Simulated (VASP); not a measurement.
# Na: formation energy of a vacancy on the Na site, part 3 of 3

Wanted: what a vacancy on the Na site costs in Na and how the lattice relaxes round it.

VASP 6.6.1; PBEsol; plane waves and PAW (Na).

So far. Step 2 (The host at zero pressure): The run ended after 3 ionic steps, 0.002 eV below its first step, once forces and stress met EDIFFG = -0.02. Step 3 (The perfect supercell): The host is treated as a metal, as its relaxation found a gap under 0.3 eV or none, and only the neutral defect is run.

## (4) The defect cell

System of this step: Na. The cell holds 53 atoms: 53 Na. Its edges and angles: a = 12.536 Å, b = 12.536 Å, c = 12.536 Å, α = 90.0°, β = 90.0°, γ = 90.0°. It derives from Na. Nearest the centre at fractional (0.000, 0.000, 0.000): Na5 at 3.62 Å, Na11 at 3.62 Å, Na28 at 3.62 Å, Na33 at 3.62 Å, Na37 at 3.62 Å, Na41 at 3.62 Å, Na51 at 3.62 Å, Na53 at 3.62 Å.

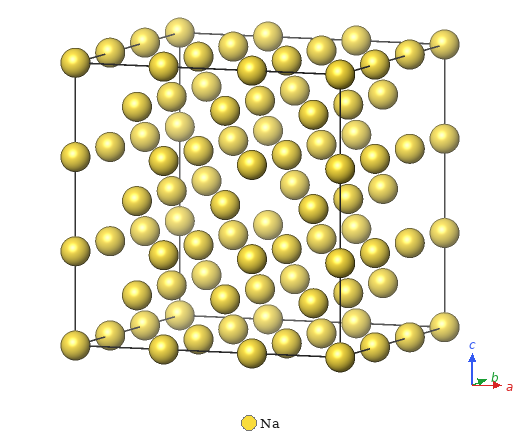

The cell of this step (sodium yellow). Some periodic images of atoms are drawn too.

The host is treated as a metal, since its gap is under 0.3 eV or closed. The run keeps 48 symmetry operations, which cuts the number of k-points but bars distortions that break them. The atoms relax at the host's fixed cell.

The input, INCAR:

```
SYSTEM = Na
PREC = Normal
ENCUT = 300
EDIFF = 1E-05
NELM = 120
ISMEAR = 1
SIGMA = 0.2
LREAL = Auto
ALGO = Fast
GGA = PS
LORBIT = 11
LWAVE = .FALSE.
LCHARG = .TRUE.
KPAR = 4
NCORE = 2
IBRION = 2
NSW = 50
ISIF = 2
EDIFFG = -0.03
POTIM = 0.4
MAXMIX = 40
ISYM = 2
```

The input, POSCAR:

```
Na
1.0
   12.5364457464      0.0000000000      0.0000000000
    0.0000000000     12.5364457464      0.0000000000
    0.0000000000      0.0000000000     12.5364457464
Na
53
Direct
    0.3333333300      0.0000000000      0.0000000000
    0.6666666700      0.0000000000      0.0000000000
    0.0000000000      0.3333333300      0.0000000000
    0.0000000000      0.0000000000      0.3333333300
    0.1666666700      0.1666666700      0.1666666700
    0.3333333300      0.3333333300      0.0000000000
    0.3333333300      0.0000000000      0.3333333300
    0.5000000000      0.1666666700      0.1666666700
    0.6666666700      0.3333333300      0.0000000000
    0.6666666700      0.0000000000      0.3333333300
    0.8333333300      0.1666666700      0.1666666700
    0.0000000000      0.6666666700      0.0000000000
    0.0000000000      0.3333333300      0.3333333300
    0.1666666700      0.5000000000      0.1666666700
    0.3333333300      0.6666666700      0.0000000000
    0.0000000000      0.0000000000      0.6666666700
    0.1666666700      0.1666666700      0.5000000000
    0.3333333300      0.3333333300      0.3333333300
    0.5000000000      0.5000000000      0.1666666700
    0.6666666700      0.6666666700      0.0000000000
    0.3333333300      0.0000000000      0.6666666700
    0.5000000000      0.1666666700      0.5000000000
    0.6666666700      0.3333333300      0.3333333300
    0.8333333300      0.5000000000      0.1666666700
    0.6666666700      0.0000000000      0.6666666700
    0.8333333300      0.1666666700      0.5000000000
    0.0000000000      0.6666666700      0.3333333300
    0.1666666700      0.8333333300      0.1666666700
    0.0000000000      0.3333333300      0.6666666700
    0.1666666700      0.5000000000      0.5000000000
    0.3333333300      0.6666666700      0.3333333300
    0.5000000000      0.8333333300      0.1666666700
    0.1666666700      0.1666666700      0.8333333300
    0.3333333300      0.3333333300      0.6666666700
    0.5000000000      0.5000000000      0.5000000000
    0.6666666700      0.6666666700      0.3333333300
    0.8333333300      0.8333333300      0.1666666700
    0.5000000000      0.1666666700      0.8333333300
    0.6666666700      0.3333333300      0.6666666700
    0.8333333300      0.5000000000      0.5000000000
    0.8333333300      0.1666666700      0.8333333300
    0.0000000000      0.6666666700      0.6666666700
    0.1666666700      0.8333333300      0.5000000000
    0.1666666700      0.5000000000      0.8333333300
    0.3333333300      0.6666666700      0.6666666700
    0.5000000000      0.8333333300      0.5000000000
    0.5000000000      0.5000000000      0.8333333300
    0.6666666700      0.6666666700      0.6666666700
    0.8333333300      0.8333333300      0.5000000000
    0.8333333300      0.5000000000      0.8333333300
    0.1666666700      0.8333333300      0.8333333300
    0.5000000000      0.8333333300      0.8333333300
    0.8333333300      0.8333333300      0.8333333300
```

The input, KPOINTS:

```
Automatic mesh
0
Monkhorst-Pack
3 3 3
0 0 0
```

PAW data sets: Na (PBE family, release 64).

Launch:

```sh
> mpirun -np 8 vasp_std
```

The program printed:

```text
[banner, memory and clock lines left out]
running    8 mpi-ranks, on    1 nodes
 distrk:  each k-point on    2 cores,    4 groups
 distr:  one band on    2 cores,    1 groups

 POSCAR found type information on POSCAR Na
 POSCAR found :  1 types and      53 ions
 [... a notice as in an earlier step ...]

 LDA part: xc-table for (Slater+PW92), standard interpolation
 POSCAR, INCAR and KPOINTS ok, starting setup
 FFT: planning ... GRIDC
 FFT: planning ... GRID_SOFT
 FFT: planning ... GRID
 WAVECAR not read
 entering main loop
       N       E                     dE             d eps       ncg     rms          rms(c)
DAV:   1    -0.235661173771E+02   -0.23566E+02   -0.76563E+03   424   0.388E+02
DAV:   2    -0.706688359316E+02   -0.47103E+02   -0.43943E+02   476   0.539E+01
DAV:   3    -0.736548518511E+02   -0.29860E+01   -0.28110E+01   568   0.116E+01
DAV:   4    -0.737568968680E+02   -0.10205E+00   -0.10149E+00   584   0.219E+00
DAV:   5    -0.737612305883E+02   -0.43337E-02   -0.43333E-02   600   0.412E-01    0.168E+00
RMM:   6    -0.736666328472E+02    0.94598E-01   -0.69774E-02   424   0.295E-01    0.109E+00
RMM:   7    -0.736311370976E+02    0.35496E-01   -0.67851E-02   424   0.390E-01    0.394E-01
RMM:   8    -0.736259084608E+02    0.52286E-02   -0.56067E-03   424   0.219E-01    0.837E-02
RMM:   9    -0.736254795788E+02    0.42888E-03   -0.88080E-04   434   0.925E-02    0.213E-02
RMM:  10    -0.736254473591E+02    0.32220E-04   -0.32710E-04   425   0.417E-02    0.637E-03
RMM:  11    -0.736254525256E+02   -0.51666E-05   -0.12612E-04   473   0.303E-02    0.285E-03
RMM:  12    -0.736254533198E+02   -0.79418E-06   -0.10375E-05   308   0.907E-03
   1 F= -.73625453E+02 E0= -.73626710E+02  d E =-.736255E+02
 curvature:   0.00 expect dE= 0.000E+00 dE for cont linesearch  0.000E+00
 trial: gam= 0.00000 g(F)=  0.141E-02 g(S)=  0.000E+00 ort = 0.000E+00 (trialstep = 0.100E+01)
 search vector abs. value=  0.141E-02
 bond charge predicted
       N       E                     dE             d eps       ncg     rms          rms(c)
DAV:   1    -0.736268679756E+02   -0.14155E-02   -0.82328E-04   526   0.913E-02    0.298E-03
RMM:   2    -0.736268686208E+02   -0.64513E-06   -0.13342E-05   277   0.108E-02
   2 F= -.73626869E+02 E0= -.73628094E+02  d E =-.141530E-02
[...]
3 F= -.73630966E+02 E0= -.73632143E+02  d E =-.551295E-02
[...]
4 F= -.73638319E+02 E0= -.73639391E+02  d E =-.128660E-01
[...]
5 F= -.73651630E+02 E0= -.73652498E+02  d E =-.261763E-01
 curvature: -13.22 expect dE=-0.110E-01 dE for cont linesearch -0.959E-02
 ZBRENT: increasing intervall
 opt :  46.0000  next Energy=   -73.671878 (dE=-0.464E-01)
 bond charge predicted
       N       E                     dE             d eps       ncg     rms          rms(c)
DAV:   1    -0.736707733941E+02   -0.19152E-01   -0.47836E-01   424   0.219E+00    0.752E-02
RMM:   2    -0.736705798073E+02    0.19359E-03   -0.86413E-03   424   0.255E-01    0.280E-03
RMM:   3    -0.736706990493E+02   -0.11924E-03   -0.10411E-03   425   0.100E-01    0.275E-03
RMM:   4    -0.736707342576E+02   -0.35208E-04   -0.33959E-04   527   0.479E-02    0.493E-03
RMM:   5    -0.736707359986E+02   -0.17409E-05   -0.15962E-05   310   0.121E-02
   6 F= -.73670736E+02 E0= -.73671286E+02  d E =-.452827E-01
 curvature: -27.90 expect dE=-0.198E-01 dE for cont linesearch -0.539E-02
 trial: gam= 0.13195 g(F)=  0.709E-03 g(S)=  0.000E+00 ort = 0.523E-03 (trialstep = 0.100E+02)
 search vector abs. value=  0.872E-03
 reached required accuracy - stopping structural energy minimisation
```

The job ended after 45 s (8 MPI ranks of Intel Xeon 6975P-C (Granite Rapids), shared host; peak memory 2.8 GiB).

From OUTCAR (step 4):

```text
The static configuration has the point symmetry O_h .

 Found      4 irreducible k-points:

   k-points           NKPTS =      4   k-points in BZ     NKDIM =      4   number of bands    NBANDS=     53

   NELECT =      53.0000    total number of electrons

 E-fermi :   0.4979

 k-point     1 :       0.0000    0.0000    0.0000
  band No.  band energies     occupation
    ...
     23       0.1535      2.03522
     24       0.1535      2.03522
     25       0.1535      2.03522
     26       0.1561      2.03634
     27       0.2312      2.06778
     28       1.0601     -0.00052
     29       1.0601     -0.00052
     30       1.0890     -0.00024
     31       1.0890     -0.00024
     32       1.0890     -0.00024
    ...

 k-point     2 :       0.3333    0.0000    0.0000
  band No.  band energies     occupation
    ...
     20      -0.1002      2.00020
     21      -0.0633      2.00053
     22      -0.0633      2.00053
     23      -0.0512      2.00072
     24       0.0378      2.00539
     25       0.8228     -0.04387
     26       0.8481     -0.03274
     27       0.8481     -0.03274
     28       0.8656     -0.02597
     29       0.8713     -0.02397
    ...

  Total       -1.6759283     -1.6759283     -1.6759283     -0.0000000     -0.0000000      0.0000000
  in kB       -1.3628333     -1.3628333     -1.3628333     -0.0000000     -0.0000000      0.0000000
  external PRESSURE =      -1.3628333 kB  Pullay stress =       0.0000000 kB

 POSITION                                       TOTAL-FORCE (eV/Angst)
 -----------------------------------------------------------------------------------
      4.24774     12.53645      0.00000         0.010118      0.000000      0.000000
      8.28871     12.53645      0.00000        -0.010118      0.000000      0.000000
     12.53645      4.24774      0.00000         0.000000      0.010118      0.000000
     12.53645     12.53645      4.24774         0.000000      0.000000      0.010118
      2.02972      2.02972      2.02972        -0.015147     -0.015147     -0.015147
      4.18110      4.18110      0.00000        -0.011088     -0.011088      0.000000
      4.18110     12.53645      4.18110        -0.011088      0.000000     -0.011088
      6.26822      2.08547      2.08547         0.000000      0.013080      0.013080
      8.35535      4.18110      0.00000         0.011088     -0.011088      0.000000
      8.35535     12.53645      4.18110         0.011088      0.000000     -0.011088
     10.50673      2.02972      2.02972         0.015147     -0.015147     -0.015147
     12.53645      8.28871      0.00000         0.000000     -0.010118      0.000000
     12.53645      4.18110      4.18110         0.000000     -0.011088     -0.011088
      2.08547      6.26822      2.08547         0.013080      0.000000      0.013080
      4.18110      8.35535      0.00000        -0.011088      0.011088      0.000000
     12.53645     12.53645      8.28871         0.000000      0.000000     -0.010118
      2.08547      2.08547      6.26822         0.013080      0.013080      0.000000
      4.17657      4.17657      4.17657        -0.013836     -0.013836     -0.013836
      6.26822      6.26822      2.07712         0.000000      0.000000      0.010070
      8.35535      8.35535      0.00000         0.011088      0.011088      0.000000
      4.18110     12.53645      8.35535        -0.011088      0.000000      0.011088
      6.26822      2.07712      6.26822         0.000000      0.010070      0.000000
      8.35988      4.17657      4.17657         0.013836     -0.013836     -0.013836
     10.45098      6.26822      2.08547        -0.013080      0.000000      0.013080
      8.35535     12.53645      8.35535         0.011088      0.000000      0.011088
     10.45098      2.08547      6.26822        -0.013080      0.013080      0.000000
     12.53645      8.35535      4.18110         0.000000      0.011088     -0.011088
      2.02972     10.50673      2.02972        -0.015147      0.015147     -0.015147
     12.53645      4.18110      8.35535         0.000000     -0.011088      0.011088
      2.07712      6.26822      6.26822         0.010070      0.000000      0.000000
      4.17657      8.35988      4.17657        -0.013836      0.013836     -0.013836
      6.26822     10.45098      2.08547         0.000000     -0.013080      0.013080
      2.02972      2.02972     10.50673        -0.015147     -0.015147      0.015147
      4.17657      4.17657      8.35988        -0.013836     -0.013836      0.013836
      6.26822      6.26822      6.26822         0.000000      0.000000      0.000000
      8.35988      8.35988      4.17657         0.013836      0.013836     -0.013836
     10.50673     10.50673      2.02972         0.015147      0.015147     -0.015147
      6.26822      2.08547     10.45098         0.000000      0.013080     -0.013080
[...]
-----------------------------------------------------------------------------------
    total drift:                                0.000000     -0.000000     -0.000000

  FREE ENERGIE OF THE ION-ELECTRON SYSTEM (eV)
  ---------------------------------------------------
  free  energy   TOTEN  =       -73.6707359986 eV

  energy  without entropy=      -73.6723849872  energy(sigma->0) =      -73.67128566

 total charge
# of ion       s       p       d       tot
------------------------------------------
    1        0.099   0.025   0.000   0.124
    2        0.099   0.025   0.000   0.124
    3        0.099   0.025   0.000   0.124
    4        0.099   0.025   0.000   0.124
    5        0.094   0.023   0.000   0.117
    6        0.095   0.026   0.000   0.121
    7        0.095   0.026   0.000   0.121
    8        0.096   0.026   0.000   0.122
    9        0.095   0.026   0.000   0.121
   10        0.095   0.026   0.000   0.121
   11        0.094   0.023   0.000   0.117
   12        0.099   0.025   0.000   0.124
   13        0.095   0.026   0.000   0.121
   14        0.096   0.026   0.000   0.122
   15        0.095   0.026   0.000   0.121
   16        0.099   0.025   0.000   0.124
   17        0.096   0.026   0.000   0.122
   18        0.095   0.025   0.000   0.120
   19        0.096   0.026   0.000   0.122
   20        0.095   0.026   0.000   0.121
   21        0.095   0.026   0.000   0.121
   22        0.096   0.026   0.000   0.122
   23        0.095   0.025   0.000   0.120
   24        0.096   0.026   0.000   0.122
   25        0.095   0.026   0.000   0.121
   26        0.096   0.026   0.000   0.122
   27        0.095   0.026   0.000   0.121
   28        0.094   0.023   0.000   0.117
   29        0.095   0.026   0.000   0.121
   30        0.096   0.026   0.000   0.122
   31        0.095   0.025   0.000   0.120
   32        0.096   0.026   0.000   0.122
   33        0.094   0.023   0.000   0.117
   34        0.095   0.025   0.000   0.120
   35        0.095   0.025   0.000   0.120
   36        0.095   0.025   0.000   0.120
   37        0.094   0.023   0.000   0.117
[...]
--------------------------------------------------
tot          5.070   1.330   0.000   6.401

[... 7 parts as in an earlier step ...]

[... 4 further parts left out ...]
```

The steps of the relaxation:

```tsv
step	energy less that of the first step (eV)	largest force (eV/Å)
1	0.0000	0.0582
2	-0.0014	0.0583
3	-0.0055	0.0532
4	-0.0129	0.0506
5	-0.0262	0.0447
6	-0.0453	0.0262
```

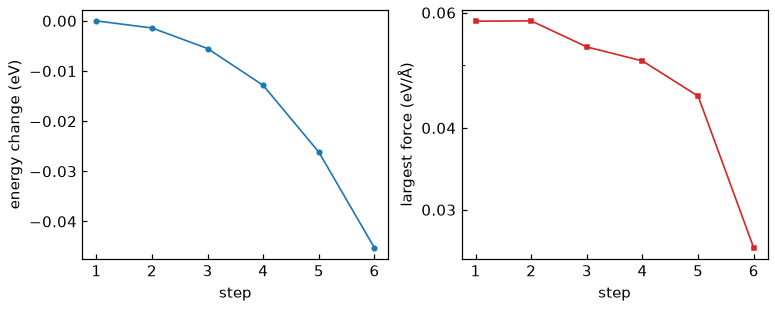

Energy and largest force along the relaxation.

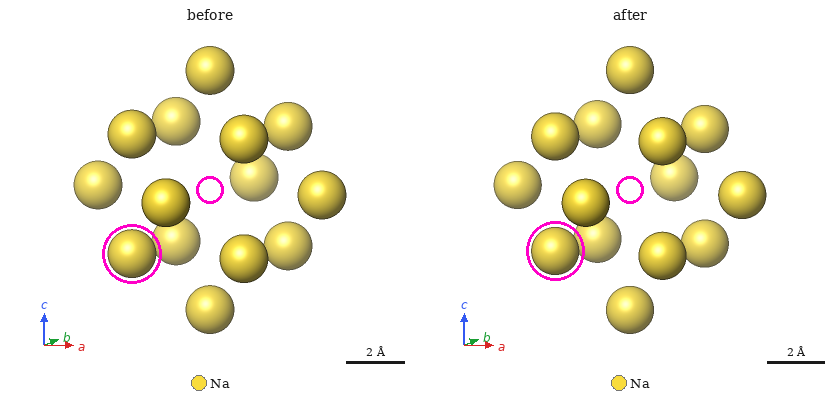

Before and after: the atoms that start within 5 Å of the centre. Na53, which moves most, is ringed if it is among them. A ring with no atom in it marks the empty centre.

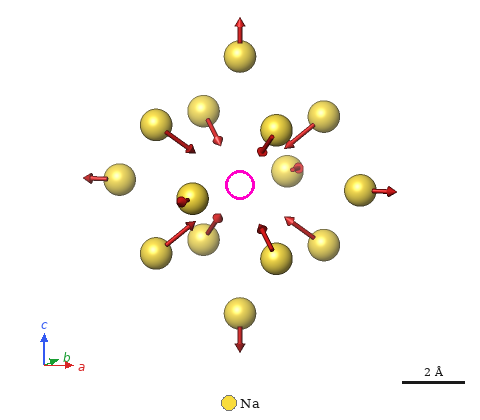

Displacements in the relaxation near the centre, exaggerated; the longest in the cell stands for 0.10 Å. A ring marks the centre wherever it is empty.

The atoms that moved most (Å):

```tsv
atom	dx	dy	dz	length
Na53	0.060	0.060	0.060	0.103
Na41	0.060	-0.060	0.060	0.103
Na37	0.060	0.060	-0.060	0.103
Na51	-0.060	0.060	0.060	0.103
Na33	-0.060	-0.060	0.060	0.103
Na11	0.060	-0.060	-0.060	0.103
Na28	-0.060	0.060	-0.060	0.103
Na5	-0.060	-0.060	-0.060	0.103
```

Numbers from this step:

```
electronic cycles       : 29
electrons               : 53
free energy (TOTEN)     : -73.6707 eV
energy at zero smearing : -73.6713 eV
Fermi energy            : 0.4979 eV
```

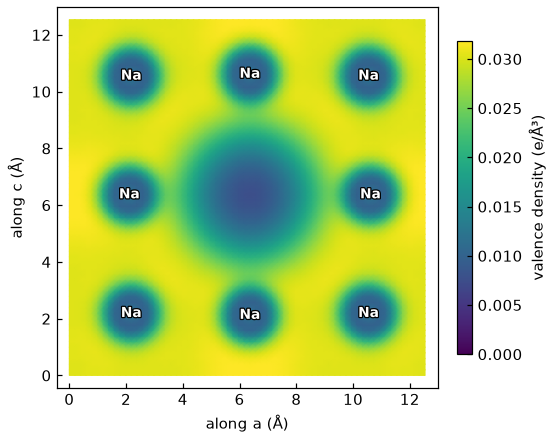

Valence density in the ac plane at fractional y = 0.000, through the centre, with atoms of Na within 0.45 Å of it. It is the smooth field of the valence electrons, not physical close to the nuclei.

The run ended after 6 ionic steps, 0.045 eV below its first step, once the forces on the free atoms met EDIFFG = -0.03.

The 8 first neighbours (Na) lie 3.62 Å from the site in the perfect crystal and 3.52 Å on average after the relaxation (-2.9 %).

## (5) Putting the energies together

This step: point defect, PBEsol; plane waves and PAW (VASP 6.6.1).

No new run; the numbers come from the runs before.

Numbers from this step:

| Property | Result |
| --- | --- |
| formation energy of the neutral defect | 0.4582 eV |

Formation energy:

```tsv
formation energy (eV)	largest move (Å)
0.4582	0.1034
```

The formation energy is the energy of the relaxed defect cell less that of the perfect cell, with each removed atom booked to its reference and each added atom taken from it.

References, in eV an atom: Na -1.399 (the host). They were run at the supercell's cutoff and functional, without U, and count each element from its own phase.

## (6) Results

* formation energy at charge 0: 0.458 eV

In words: A vacancy on the Na site costs 0.46 eV, with every exchanged atom at the energy of its element. The 8 first neighbours (Na) lie 3.62 Å from the site in the perfect crystal and 3.52 Å on average after the relaxation (-2.9 %). With metallic smearing the value can move by tenths of an eV with the k mesh. The supercell of 54 atoms is small, so interactions between images remain.

[Lines on the potential files, build, host, timing and source positions are cut from VASP's logs without a mark.]

[Logs are printed without paths, hosts, clocks, repeated set-up lines and the standing remarks that a program may print on its own settings, such as how far it seeks lower states.]

[Hosts, paths, dates, database ids (printed as entryN), source tags and the programs' standing remarks are cut or masked in the printed files.]

[Runs that stopped without an error message from VASP are left out.]

[In band tables of VASP the shares of atoms and orbitals are scaled to a sum of 1 inside the atoms' spheres.]
